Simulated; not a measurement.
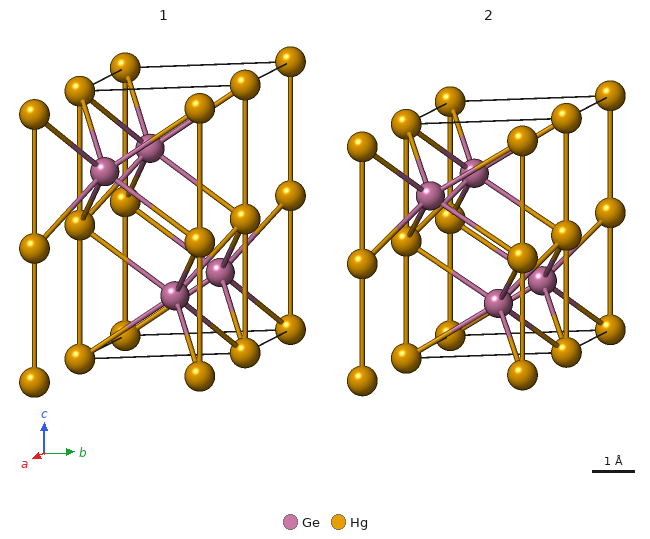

Two geometries of a crystal of HgGe (built on the nickel arsenide_194 type) (coarse preliminary run), drawn at one scale. One is the start of a relaxation, the other its converged end. A ball-and-stick model of the cell of the calculation, repeated 2 × 1 × 1 with one cell outlined, seen slightly off an axis.

The calculation used DFT PBE, scalar-relativistic, plane waves, PAW. Set-up: plane-wave cutoff 420 eV; k-point mesh 6 × 6 × 4; occupations gaussian; smearing width 0.1 eV; no spin polarisation; cell and atoms relaxed; force threshold 0.04 eV/Å; at most 70 steps.

Which one is relaxed?

Structure 1 is the relaxed one. Case: nickel arsenide type (P6_3/mmc, No. 194). The energy falls by 0.868 eV per cell of the calculation in 5 accepted moves (7 points after the start). All forces vanish by symmetry, so only the cell relaxes. Pressure: 17.75 GPa at the start and 0.07 GPa at the end. At 2 points the geometry stayed and the basis and grid were re-selected for the new cell (energy shift of 17.2 meV per cell of the calculation at most each time). No atom moves by more than 0.005 Å relative to the cell. The volume changes by +21.9 %, with a = b 3.996 → 4.124 Å (+3.2 %), c 5.709 → 6.533 Å (+14.4 %). Some distances before and after: Hg–Hg 2.854 → 3.267 Å, Ge–Hg 2.713 → 2.888 Å. Among the angles between lasting bonds that change: Hg–Ge–Hg 63.5° → 68.9°, Hg–Ge–Hg 94.9° → 91.1°. The space group stays P6_3/mmc (No. 194). The run took 32 s on 1 thread of Intel(R) Xeon(R) Platinum 8488C (Sapphire Rapids), with other jobs on the host, peak memory 0.44 GiB.
